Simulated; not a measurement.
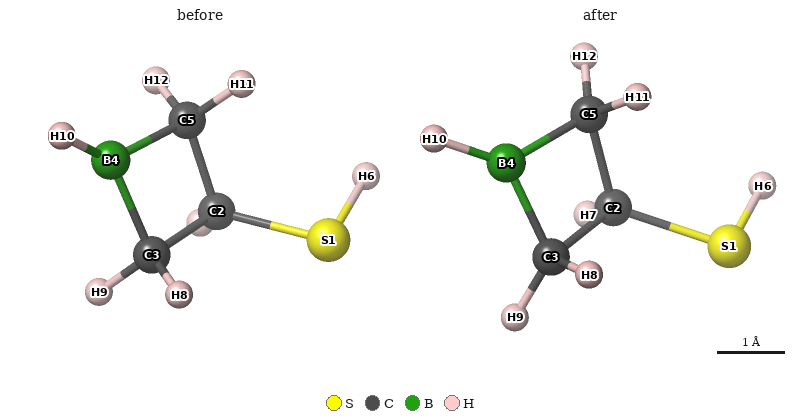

The structure of C3H7BS (coarse preliminary run) before (left) and after (right) a relaxation, at one scale.

The picture is a ball-and-stick view, seen from a free direction.

The start comes from a force field.

Computed with RKS PBE-D4/def2-SVP.

Input file:
```yaml
crystal:
  periodic: [false, false, false]
  atoms:
    - {symbol: S, position_ang: [-1.687700, 0.029100, 1.402000]}
    - {symbol: C, position_ang: [-0.032100, 0.022600, 0.743800]}
    - {symbol: C, position_ang: [0.212300, -1.199600, -0.099600]}
    - {symbol: B, position_ang: [0.559400, -0.327300, -1.427100]}
    - {symbol: C, position_ang: [0.170700, 0.903800, -0.475900]}
    - {symbol: H, position_ang: [-1.571400, 1.388700, 1.906300]}
    - {symbol: H, position_ang: [0.763900, 0.192800, 1.538900]}
    - {symbol: H, position_ang: [-0.587700, -1.865700, -0.198500]}
    - {symbol: H, position_ang: [1.173700, -1.713600, 0.271700]}
    - {symbol: H, position_ang: [0.764400, -0.526300, -2.532100]}
    - {symbol: H, position_ang: [-0.757400, 1.452500, -0.758600]}
    - {symbol: H, position_ang: [1.068900, 1.588000, -0.337000]}
basis:
  gaussian: {orbitals: def2-SVP}
hamiltonian: {xc: pbe, dispersion: d4}
relax: {f_tol: 0.03, max_steps: 200}
```

Run as
```bash
dft run in.yaml --threads 4 --pin off --events-out ev --progress --plain --max-ram 10444MiB
```

What changed between the two?

Answer. After 12 accepted moves (14 points after the start) the energy has fallen by 0.801 eV. The largest force component goes from 3.9 to 0.014 eV/Å. The line search rejected the trial steps at points 5, 11 of the run, counted from 0. The atom that moves furthest after the best rigid fit is H10 (0.71 Å). By element the largest moves are H 0.71 Å, S 0.38 Å, B 0.21 Å, C 0.14 Å. Among the contacts that change: S1–H6 1.455 → 1.364 Å, B4–H10 1.141 → 1.216 Å, C3–H8 1.046 → 1.116 Å, S1–C2 1.782 → 1.838 Å. Bond angles that change, for instance: B4–C3–H9 108.9° → 124.5°, B4–C5–H12 110.0° → 124.0°, C2–C3–H9 108.5° → 119.7°. Among other motions, torsion angles change about C3–B4 by about 30°, B4–C5 by about 25°, C2–C3 by about 25°.

Run time: the run behind this (12 atoms in its input) needed 9 s on 4 threads of Intel Xeon Platinum 8581C. The host was shared, so the time is rough. The program was a development build.
